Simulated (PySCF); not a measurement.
# C₇H₁₂F+: a tour of settings, part 2 of 3

PySCF 2.14.0. Atoms count from 0. The steps go on from the part before.

### 4 Shielding tensors: mPW1PW91/pcseg-1 in water

Job settings and geometry (Å):

```
{"job": {"kind": "nmr", "xc": "mPW1PW91", "basis": "pcseg-1", "solvent": "water", "pop": false, "scf": {"damp": 0.1}}, "charge": 1, "multiplicity": 1}
F      2.571104    -1.825984     0.343363
C      2.346000    -0.512050     0.090307
C      0.933279    -0.241546    -0.200173
C     -0.041483    -1.303654    -0.110117
C     -1.474437    -0.826347    -0.266752
C     -1.679397     0.385660     0.645714
C     -0.775603     1.547174     0.236639
C      0.482033     1.083188    -0.560189
H      3.001080    -0.209513    -0.742371
H      2.672500     0.061165     0.975300
H      0.113766    -1.847080     0.835979
H      0.217446    -2.083954    -0.843954
H     -1.680516    -0.543366    -1.300977
H     -2.164063    -1.624849     0.001294
H     -1.460272     0.085157     1.671576
H     -2.721300     0.698127     0.609501
H     -1.317748     2.261246    -0.380554
H     -0.422859     2.077503     1.120804
H      1.268215     1.837187    -0.530351
H      0.127107     0.992615    -1.598075
```

Method: GIAO mPW1PW91/pcseg-1 NMR shielding, non-relativistic, IEF-PCM water.

What it wrote:

```text
damping 0.10 in the first 6 cycles
final grid: 154528 points
cycle   1  E = -373.3771512381  dE =  1.221e+00  |g| = 5.234e-01  |ddm| = 4.307e+00
cycle   2  E = -373.3580607372  dE =  1.909e-02  |g| = 6.199e-01  |ddm| = 1.028e+00
cycle   3  E = -373.3347154512  dE =  2.335e-02  |g| = 7.079e-01  |ddm| = 1.116e+00
cycle   4  E = -373.2645215214  dE =  7.019e-02  |g| = 9.306e-01  |ddm| = 1.387e+00
cycle   5  E = -373.2158152027  dE =  4.871e-02  |g| = 1.047e+00  |ddm| = 1.650e+00
cycle   6  E = -372.4952636637  dE =  7.206e-01  |g| = 2.177e+00  |ddm| = 2.669e+00
cycle   7  E = -371.9362777685  dE =  5.590e-01  |g| = 2.663e+00  |ddm| = 3.836e+00
cycle   8  E = -373.4308522113  dE = -1.495e+00  |g| = 1.733e-01  |ddm| = 2.213e+00
cycle   9  E = -373.4361137968  dE = -5.262e-03  |g| = 8.963e-02  |ddm| = 2.327e-01
cycle  10  E = -373.4378834938  dE = -1.770e-03  |g| = 1.698e-02  |ddm| = 8.325e-02
cycle  11  E = -373.4379519242  dE = -6.843e-05  |g| = 4.635e-03  |ddm| = 2.020e-02
cycle  12  E = -373.4379563813  dE = -4.457e-06  |g| = 1.682e-03  |ddm| = 6.191e-03
cycle  13  E = -373.4379570886  dE = -7.072e-07  |g| = 2.245e-04  |ddm| = 1.700e-03
cycle  14  E = -373.4379571017  dE = -1.312e-08  |g| = 1.099e-04  |ddm| = 3.503e-04
cycle  15  E = -373.4379571047  dE = -3.007e-09  |g| = 1.839e-05  |ddm| = 1.122e-04
cycle  16  E = -373.4379571048  dE = -8.481e-11  |g| = 6.252e-06  |ddm| = 2.545e-05
converged SCF energy = -373.4379571048

GIAO shielding tensors (ppm)
atom      isotropic    diamagn.    paramagn.     s11        s22        s33       span
  0 F      403.168     472.058     -68.890    354.281    423.209    432.015     77.734
  1 C       96.388     240.829    -144.442     75.490     82.930    130.744     55.254
  2 C     -152.959     268.111    -421.071   -329.591   -282.055    152.767    482.358
  3 C      135.519     251.254    -115.735     90.222    137.270    179.066     88.844
  4 C      166.151     249.749     -83.598    155.271    162.763    180.419     25.147
  5 C      169.742     249.052     -79.310    160.940    167.203    181.084     20.144
  6 C      162.279     247.914     -85.635    131.619    172.002    183.218     51.599
  7 C      141.667     250.581    -108.914    101.558    143.420    180.022     78.464
  8 H       24.764      25.306      -0.542     20.300     25.465     28.525      8.225
  9 H       24.905      26.049      -1.144     20.970     25.263     28.482      7.512
 10 H       27.164      29.561      -2.397     21.903     27.668     31.920     10.018
 11 H       27.146      28.255      -1.109     21.230     27.216     32.991     11.761
 12 H       29.850      31.093      -1.243     26.104     27.385     36.061      9.958
 13 H       29.336      29.589      -0.252     24.122     27.531     36.356     12.233
 14 H       30.692      31.107      -0.414     25.909     28.452     37.715     11.806
 15 H       29.601      29.347       0.254     24.626     27.662     36.513     11.887
 16 H       28.749      29.427      -0.678     24.005     27.677     34.565     10.561
 17 H       29.657      30.111      -0.454     24.225     27.799     36.948     12.723
 18 H       27.595      30.355      -2.760     23.390     27.038     32.357      8.967
 19 H       28.089      29.467      -1.378     23.711     25.734     34.821     11.111
```

Run time: 26 s. Hardware: 1 thread of Arm Neoverse V2, shared host; peak memory 0.95 GiB.

In short: σ C2 -153.0, C1 96.4, C3 138.6, C4 164.2, H8 24.83, H10 27.50 ppm (means over like atoms).

### 5 J couplings: mPW1PW91/def2-SVPD

The job, as its differences from that of step 4:

```diff
@@ -1,2 +1,2 @@
-{"job": {"kind": "nmr", "xc": "mPW1PW91", "basis": "pcseg-1", "solvent": "water", "pop": false, "scf": {"damp": 0.1}}, "charge": 1, "multiplicity": 1}
+{"job": {"kind": "j", "xc": "mPW1PW91", "basis": "def2-SVPD"}, "charge": 1, "multiplicity": 1}
 F      2.571104    -1.825984     0.343363
```

Method: mPW1PW91/def2-SVPD indirect spin-spin coupling, non-relativistic, gas phase.

What it wrote:

```text
coarse grid: 16128 points
cycle   1  E = -373.0457282796  dE =  1.237e+00  |g| = 5.751e-01  |ddm| = 9.470e+00
cycle   2  E = -372.9388538059  dE =  1.069e-01  |g| = 9.266e-01  |ddm| = 3.024e+00
cycle   3  E = -373.1197659792  dE = -1.809e-01  |g| = 6.436e-02  |ddm| = 1.473e+00
cycle   4  E = -373.1204920340  dE = -7.261e-04  |g| = 3.145e-02  |ddm| = 2.020e-01
cycle   5  E = -373.1207346864  dE = -2.427e-04  |g| = 9.014e-03  |ddm| = 9.108e-02
cycle   6  E = -373.1207544140  dE = -1.973e-05  |g| = 1.025e-03  |ddm| = 3.423e-02
cycle   7  E = -373.1207546695  dE = -2.555e-07  |g| = 4.075e-04  |ddm| = 4.240e-03
final grid: 154528 points
cycle   8  E = -373.1780691984  dE = -6.831e-05  |g| = 6.394e-03  |ddm| = 3.442e-01
cycle   9  E = -373.1780652854  dE =  3.913e-06  |g| = 7.843e-03  |ddm| = 4.089e-02
cycle  10  E = -373.1780792760  dE = -1.399e-05  |g| = 8.339e-04  |ddm| = 1.583e-02
cycle  11  E = -373.1780793965  dE = -1.205e-07  |g| = 2.694e-04  |ddm| = 2.289e-03
cycle  12  E = -373.1780794089  dE = -1.239e-08  |g| = 8.338e-05  |ddm| = 7.545e-04
cycle  13  E = -373.1780794104  dE = -1.540e-09  |g| = 2.338e-05  |ddm| = 3.084e-04
cycle  14  E = -373.1780794106  dE = -1.319e-10  |g| = 3.551e-06  |ddm| = 6.280e-05
converged SCF energy = -373.1780794106

Indirect spin-spin couplings (Hz)
  i      j    bonds     total        FC       PSO       DSO        SD
  0 F    1 C    1   -330.453  -361.238    15.281     0.817    14.687
  0 F    2 C    2     34.522    51.249   -15.648     0.030    -1.109
  0 F    3 C    3     14.903    16.874    -2.074     0.155    -0.052
  0 F    4 C    4      3.229     3.557    -0.182    -0.167     0.021
  0 F    5 C    5     -0.168    -0.027     0.047    -0.147    -0.040
  0 F    6 C    4      1.376     2.096    -0.334    -0.196    -0.190
  0 F    7 C    3      3.498     6.477    -3.037    -0.280     0.337
  0 F    8 H    2     55.821    50.932     9.115    -1.145    -3.082
  0 F    9 H    2     51.873    46.849     9.229    -1.102    -3.104
  0 F   10 H    4      1.718     2.146    -1.493     1.156    -0.091
  0 F   11 H    4      1.260     1.706    -1.131     0.810    -0.124
  0 F   12 H    5     -0.623    -0.213     0.464    -0.803    -0.071
  0 F   15 H    6     -0.280     0.025     0.668    -0.944    -0.029
  0 F   16 H    5      1.523     1.660     0.803    -1.057     0.117
  0 F   17 H    5     -0.477    -0.228     0.389    -0.641     0.003
  0 F   18 H    4     -2.067    -0.160    -0.838    -1.063    -0.006
  0 F   19 H    4      4.829     5.433     0.423    -1.041     0.014
  1 C    2 C    1     95.610    99.789    -4.472     0.292         -
  1 C    3 C    2     -0.346     0.042    -0.407     0.019         -
  1 C    4 C    3      3.243     3.375    -0.080    -0.052         -
  1 C    5 C    4     -0.428    -0.402     0.005    -0.031         -
  1 C    6 C    3      2.086     2.160    -0.051    -0.023         -
  1 C    7 C    2      8.096     8.355    -0.288     0.030         -
  1 C    8 H    1    192.989   192.157    -0.259     1.091         -
  1 C    9 H    1    186.289   185.432    -0.246     1.104         -
  1 C   10 H    3     -0.538    -0.421    -0.191     0.074         -
  1 C   11 H    3     -2.228    -2.105    -0.122    -0.000         -
  1 C   12 H    4     -0.848    -0.778     0.146    -0.215         -
  1 C   13 H    4      0.228     0.325     0.186    -0.283         -
  1 C   15 H    5      0.258     0.330     0.209    -0.281         -
  1 C   16 H    4      0.829     0.885     0.202    -0.258         -
  1 C   17 H    4     -0.856    -0.851     0.013    -0.019         -
  1 C   18 H    3      6.845     6.764    -0.160     0.241         -
  1 C   19 H    3     -0.223    -0.145     0.086    -0.164         -
  2 C    3 C    1     91.307    96.637    -5.612     0.282         -
  2 C    4 C    2     -4.351    -3.608    -0.786     0.043         -
  2 C    5 C    3      6.390     6.753    -0.414     0.051         -
  2 C    6 C    2     -5.192    -4.076    -1.166     0.050         -
  2 C    7 C    1     91.029    96.377    -5.618     0.270         -
  2 C    8 H    2      0.411     0.819    -0.396    -0.012         -
  2 C    9 H    2      2.400     2.698    -0.325     0.027         -
  2 C   10 H    2      0.647     1.251    -0.677     0.073         -
  2 C   11 H    2      3.717     4.008    -0.350     0.060         -
  2 C   12 H    3      2.298     2.665    -0.400     0.033         -
  2 C   13 H    3      9.618     9.875     0.114    -0.372         -
  2 C   16 H    3      8.168     8.444     0.056    -0.332         -
  2 C   17 H    3      3.199     3.176     0.042    -0.019         -
  2 C   18 H    2     -8.530    -7.173    -1.277    -0.080         -
  2 C   19 H    2      0.113     0.313    -0.327     0.127         -
  3 C    4 C    1     76.325    76.707    -0.632     0.250         -
  3 C    5 C    2     -5.316    -5.163    -0.201     0.048         -
  3 C    6 C    3      3.411     3.534    -0.138     0.014         -
  3 C    7 C    2     -0.335     0.199    -0.553     0.019         -
  3 C    8 H    3      0.125     0.269     0.164    -0.307         -
  3 C    9 H    3     -0.853    -0.735     0.140    -0.258         -
  3 C   10 H    1    157.970   156.246     0.620     1.105         -
  3 C   11 H    1    156.180   154.359     0.741     1.079         -
  3 C   12 H    2     -6.640    -6.633     0.028    -0.035         -
  3 C   13 H    2     -6.325    -6.247    -0.028    -0.051         -
  3 C   14 H    3      4.366     4.258    -0.067     0.175         -
  3 C   15 H    3     11.045    11.173     0.262    -0.390         -
  3 C   16 H    4     -0.462    -0.315     0.149    -0.297         -
  3 C   17 H    4     -0.826    -0.746     0.119    -0.199         -
  3 C   18 H    3      7.151     7.435     0.143    -0.426         -
  3 C   19 H    3     -1.160    -1.079    -0.146     0.065         -
  4 C    5 C    1     67.830    67.848    -0.250     0.232         -
  4 C    6 C    2     -5.458    -5.277    -0.210     0.030         -
  4 C    7 C    3     10.958    10.969    -0.058     0.046         -
  4 C   10 H    2     -5.470    -5.472     0.061    -0.059         -
  4 C   11 H    2     -4.364    -4.382     0.091    -0.073         -
  4 C   12 H    1    163.967   162.327     0.664     0.977         -
  4 C   13 H    1    177.861   176.422     0.549     0.889         -
  4 C   14 H    2     -7.550    -7.554     0.048    -0.044         -
  4 C   15 H    2     -6.903    -6.898     0.082    -0.087         -
  4 C   16 H    3      0.193     0.264     0.079    -0.150         -
  4 C   17 H    3      6.097     6.235     0.227    -0.365         -
  4 C   18 H    4      0.906     1.015     0.261    -0.370         -
  4 C   19 H    4     -0.409    -0.466    -0.172     0.229         -
  5 C    6 C    1     77.032    77.364    -0.557     0.225         -
  5 C    7 C    2     -4.132    -4.051    -0.110     0.029         -
  5 C    8 H    5      0.171     0.250     0.175    -0.253         -
  5 C    9 H    5     -0.274    -0.247     0.051    -0.079         -
  5 C   10 H    3      1.686     1.671    -0.015     0.030         -
  5 C   11 H    3      7.825     7.973     0.245    -0.393         -
  5 C   12 H    2     -7.432    -7.465     0.088    -0.055         -
  5 C   13 H    2     -6.753    -6.746     0.098    -0.105         -
  5 C   14 H    1    165.330   163.686     0.693     0.951         -
  5 C   15 H    1    175.105   173.644     0.583     0.877         -
  5 C   16 H    2     -7.447    -7.353     0.013    -0.107         -
  5 C   17 H    2     -6.484    -6.433     0.038    -0.089         -
  5 C   18 H    3      5.701     5.819     0.259    -0.376         -
  5 C   19 H    3      0.806     0.778     0.086    -0.058         -
  6 C    7 C    1     58.851    58.658    -0.051     0.244         -
  6 C    8 H    4      1.237     1.322     0.125    -0.209         -
  6 C    9 H    4      1.997     2.025    -0.019    -0.009         -
  6 C   10 H    4      2.429     2.498     0.094    -0.163         -
  6 C   11 H    4      4.257     4.350     0.236    -0.329         -
  6 C   12 H    3      5.228     5.185    -0.047     0.090         -
  6 C   13 H    3     10.475    10.587     0.299    -0.412         -
  6 C   14 H    2     -6.247    -6.115    -0.054    -0.078         -
  6 C   15 H    2     -4.990    -4.949     0.068    -0.108         -
  6 C   16 H    1    182.719   181.524     0.341     0.854         -
  6 C   17 H    1    176.147   174.844     0.434     0.869         -
  6 C   18 H    2     -3.681    -3.805     0.204    -0.080         -
  6 C   19 H    2    -11.728   -11.902     0.115     0.059         -
  7 C    8 H    3     -1.099    -1.030    -0.126     0.056         -
  7 C    9 H    3     -0.392    -0.306    -0.126     0.040         -
  7 C   10 H    3     -0.298    -0.109     0.136    -0.325         -
  7 C   11 H    3     -1.225    -1.089     0.125    -0.261         -
  7 C   12 H    4     -0.449    -0.482    -0.166     0.199         -
  7 C   13 H    4      0.950     1.077     0.248    -0.375         -
  7 C   14 H    3      0.126     0.158     0.119    -0.151         -
  7 C   15 H    3      6.134     6.246     0.231    -0.344         -
  7 C   16 H    2     -5.965    -5.944    -0.002    -0.019         -
  7 C   17 H    2     -7.611    -7.689     0.074     0.004         -
  7 C   18 H    1    178.562   177.128     0.483     0.951         -
  7 C   19 H    1    150.863   148.952     0.853     1.059         -
  8 H    9 H    2    -29.377   -28.992     1.380    -1.765         -
  8 H   10 H    4      6.529     7.047     1.235    -1.754         -
  8 H   11 H    4      9.722     9.887     0.370    -0.535         -
  8 H   12 H    5      0.635     0.829     0.491    -0.685         -
  8 H   13 H    5     -0.567    -0.230     0.918    -1.255         -
  8 H   16 H    5     -0.424    -0.203     0.696    -0.917         -
  8 H   17 H    5      0.881     1.054     0.528    -0.700         -
  8 H   18 H    4      0.562     0.247    -0.717     1.032         -
  8 H   19 H    4     10.177    10.174     0.030    -0.027         -
  9 H   10 H    4      7.192     7.281     0.168    -0.257         -
  9 H   11 H    4      9.260     9.777     1.251    -1.768         -
  9 H   12 H    5      0.897     1.229     0.873    -1.204         -
  9 H   14 H    6      0.275     0.228    -0.175     0.222         -
  9 H   15 H    6      0.228     0.479     0.699    -0.949         -
  9 H   16 H    5     -0.422    -0.190     0.678    -0.910         -
  9 H   17 H    5      1.301     1.145    -0.456     0.612         -
  9 H   18 H    4     -0.228    -0.529    -0.684     0.984         -
  9 H   19 H    4      9.803    10.215     1.055    -1.467         -
 10 H   11 H    2    -27.523   -27.539     0.978    -0.962         -
 10 H   12 H    3      3.327     4.056     1.764    -2.493         -
 10 H   13 H    3      3.767     3.680    -0.091     0.178         -
 10 H   15 H    4     -0.608    -0.241     0.986    -1.353         -
 10 H   16 H    5     -0.150     0.274     1.145    -1.569         -
 10 H   17 H    5      1.152     1.317     0.396    -0.561         -
 10 H   18 H    4      1.961     2.462     1.114    -1.615         -
 10 H   19 H    4      9.682    10.198     1.247    -1.763         -
 11 H   12 H    3      0.506     0.459     0.011     0.036         -
 11 H   13 H    3      1.667     1.795     0.330    -0.458         -
 11 H   14 H    4      0.849     1.248     1.090    -1.489         -
 11 H   15 H    4     -0.913    -0.481     1.262    -1.695         -
 11 H   16 H    5     -1.620    -1.254     1.000    -1.365         -
 11 H   17 H    5     -0.747    -0.305     1.165    -1.608         -
 11 H   18 H    4     -1.697    -1.201     1.124    -1.620         -
 11 H   19 H    4     12.348    12.379     0.017    -0.048         -
 12 H   13 H    2    -15.544   -15.161     1.647    -2.031         -
 12 H   14 H    3      8.772     9.577     1.879    -2.684         -
 12 H   15 H    3      2.823     2.891     0.245    -0.313         -
 12 H   16 H    4      0.346     0.248    -0.322     0.419         -
 12 H   17 H    4     -0.990    -0.513     1.255    -1.732         -
 12 H   18 H    5     -0.256     0.076     0.896    -1.228         -
 12 H   19 H    5     -0.704    -1.326    -1.783     2.405         -
 13 H   14 H    3      2.299     2.359     0.230    -0.290         -
 13 H   15 H    3      2.616     2.657     0.177    -0.217         -
 13 H   16 H    4     -0.798    -0.397     1.092    -1.493         -
 13 H   17 H    4      0.291     0.734     1.262    -1.704         -
 13 H   18 H    5     -0.596    -0.105     1.316    -1.806         -
 13 H   19 H    5     -0.371    -0.033     0.898    -1.236         -
 14 H   15 H    2    -15.154   -14.749     1.662    -2.067         -
 14 H   16 H    3      8.096     8.847     1.626    -2.378         -
 14 H   17 H    3      6.775     6.554    -0.393     0.615         -
 14 H   18 H    4     -0.538    -0.192     0.910    -1.257         -
 14 H   19 H    4     -1.978    -1.535     1.234    -1.677         -
 15 H   16 H    3      7.027     6.848    -0.261     0.440         -
 15 H   17 H    3      0.654     1.073     0.928    -1.347         -
 15 H   18 H    4     -0.338     0.087     1.262    -1.686         -
 16 H   17 H    2    -14.208   -13.760     1.699    -2.147         -
 16 H   18 H    3      0.366     0.575     0.535    -0.744         -
 16 H   19 H    3     13.062    12.787    -0.475     0.749         -
 17 H   18 H    3      4.587     4.421    -0.202     0.368         -
 17 H   19 H    3     -2.045    -1.340     1.701    -2.406         -
 18 H   19 H    2    -16.414   -16.082     1.558    -1.889         -
```

Run time: 63 s. Hardware: 1 thread of Arm Neoverse V2, shared host; peak memory 1.1 GiB.

This basis has no tight s functions, so the Fermi-contact terms are rough.

This run: J(F0,C1) -330.5 Hz, J(C1,H8) 189.6 Hz, J(C4,H12) 175.2 Hz (means over like pairs).

### 6 Excited states and response: HSE06/MINI

The job, as its differences from that of step 5:

```diff
@@ -1,2 +1,2 @@
-{"job": {"kind": "j", "xc": "mPW1PW91", "basis": "def2-SVPD"}, "charge": 1, "multiplicity": 1}
+{"job": {"kind": "uv", "xc": "HSE06", "basis": "MINI", "nstates": 6, "ntriplets": 0, "tda": false}, "charge": 1, "multiplicity": 1}
 F      2.571104    -1.825984     0.343363
```

Method: TDDFT HSE06/MINI, vertical, gas phase, core orbitals frozen in the response.

What it wrote:

```text
coarse grid: 16128 points
cycle   1  E = -370.0496921636  dE =  1.694e+00  |g| = 4.629e-01  |ddm| = 6.502e+00
cycle   2  E = -368.7965534670  dE =  1.253e+00  |g| = 1.901e+00  |ddm| = 3.447e+00
cycle   3  E = -370.1107422114  dE = -1.314e+00  |g| = 2.213e-01  |ddm| = 3.149e+00
cycle   4  E = -370.1310210055  dE = -2.028e-02  |g| = 4.668e-02  |ddm| = 5.611e-01
cycle   5  E = -370.1316218580  dE = -6.009e-04  |g| = 1.823e-02  |ddm| = 9.740e-02
cycle   6  E = -370.1317338773  dE = -1.120e-04  |g| = 2.784e-03  |ddm| = 3.396e-02
cycle   7  E = -370.1317363178  dE = -2.441e-06  |g| = 7.637e-04  |ddm| = 5.410e-03
final grid: 154528 points
cycle   8  E = -370.1552771039  dE = -1.334e-05  |g| = 4.030e-03  |ddm| = 2.002e-02
cycle   9  E = -370.1552774412  dE = -3.373e-07  |g| = 3.975e-03  |ddm| = 1.448e-02
cycle  10  E = -370.1552828131  dE = -5.372e-06  |g| = 4.211e-04  |ddm| = 7.714e-03
cycle  11  E = -370.1552828819  dE = -6.886e-08  |g| = 9.882e-05  |ddm| = 1.037e-03
cycle  12  E = -370.1552828851  dE = -3.166e-09  |g| = 2.108e-05  |ddm| = 1.863e-04
cycle  13  E = -370.1552828853  dE = -1.846e-10  |g| = 6.233e-06  |ddm| = 5.232e-05
converged SCF energy = -370.1552828853

Static polarisability (au): isotropic 58.898, principal 43.335 58.974 74.386

Singlet excitations
state   eV       nm        f      main configurations
  1   3.3019    375.5   0.00069   H-1->L 0.80, H-2->L 0.19
  2   3.6078    343.7   0.04451   H->L 0.49, H-2->L 0.45
  3   3.7012    335.0   0.05854   H->L 0.49, H-2->L 0.36, H-1->L 0.14
  4   4.0874    303.3   0.00409   H-3->L 0.99
  5   4.6474    266.8   0.02837   H-4->L 0.96
  6   5.3064    233.7   0.04737   H-5->L 0.95
```

Wall time 9.8 s (1 thread of Arm Neoverse V2, shared host); peak memory 0.62 GiB.

Frontier orbitals and where they lie:

```csv
orbital,eV,atoms
HOMO−3,-16.01,"C6 22 %, C4 19 %, C5 17 %"
HOMO−2,-15.53,"F0 50 %, C5 11 %, H14 7 %"
HOMO−1,-15.32,"F0 32 %, C5 15 %, C6 11 %"
HOMO,-15.12,"F0 71 %, C1 6 %, H8 5 %"
LUMO,-11.36,"C2 64 %, H11 5 %, H19 5 %"
LUMO+1,-2.84,"C1 45 %, F0 26 %, C3 7 %"
LUMO+2,-1.24,"C1 18 %, H18 15 %, C2 12 %"
```

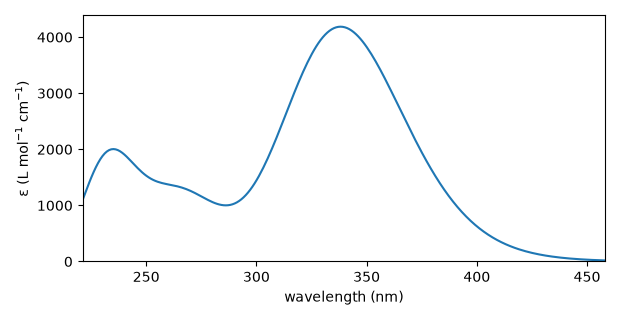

Absorption spectrum: each of the 6 states is a Gaussian band of 0.4 eV half-width at 1/e. Beyond the last state computed it falls off for lack of states.

Further results of this job:

```csv
property,computed
polarisability (Å³),8.73
HOMO–LUMO gap (eV),3.76
−ε(HOMO) (eV),15.12
```

### 7 Side by side: NMR shifts

Isotropic shieldings (ppm) of some atoms, chosen among heavy atoms and hydrogens apart, means over like atoms, with basis size and wall time:

```csv
run,C1,C3,C4,C5,H12,H14,F0,functions,time
B97-2/pcSseg-1,87.1,127.0,152.8,159.5,29.10,29.83,384.0,196,26 s
mPW1PW91/pcseg-1 in water,96.4,138.6,164.2,169.7,29.40,30.15,403.2,172,26 s
```

### 8 Side by side: spin-spin couplings

Couplings (Hz), each a mean over the pairs like the one named, with basis size and wall time:

```csv
run,F0–C1,C1–H8,C4–H12,C5–H14,C3–H10,C1–C2,C2–C3,functions,time
OLYP/6-31++G**,-198.4,166.1,153.9,149.7,146.6,50.6,47.8,216,45 s
mPW1PW91/def2-SVPD,-330.5,189.6,175.2,170.2,160.9,95.6,91.2,259,63 s
```

[end of part 2 of 3]
